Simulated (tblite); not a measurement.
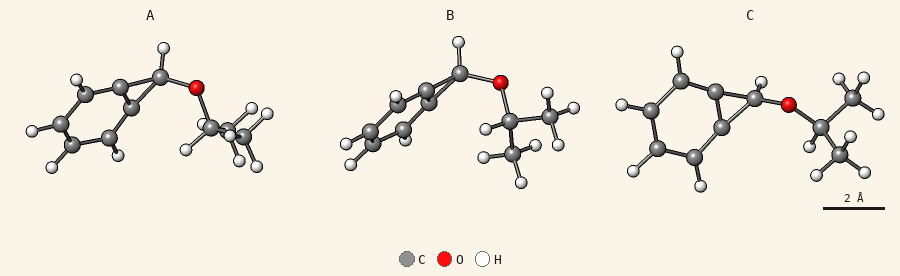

3 geometries from one relaxation of C$_{10}$H$_{12}$O, in shuffled order. The picture is a ball-and-stick view, seen face on.

All numbers below come from GFN2-xTB geometry optimisation, gas phase (tblite). 

Put them in the order of the run, from the start to the converged end.

Answer. C, A, B. They are steps 0, 187, 290, at +8.04 kcal/mol, +1.83 kcal/mol relative to the last. Over 290 geometry steps the energy falls by 8.04 kcal/mol. The largest move after the best rigid fit is that of an H atom, 3.18 Å. By element the largest moves are H 3.18 Å, C 2.27 Å, O 1.03 Å. Near-neighbour distances that change, for instance: C–O 1.436 → 1.385 Å, C–C 1.343 → 1.385 Å, C–C 1.449 → 1.491 Å, C–C 1.416 → 1.386 Å. Bond angles that change, for instance: O–C–H 115.8° → 107.3°, O–C–C 117.5° → 123.8°, O–C–C 119.3° → 124.8°. Groups turn about C–O by about 130°.
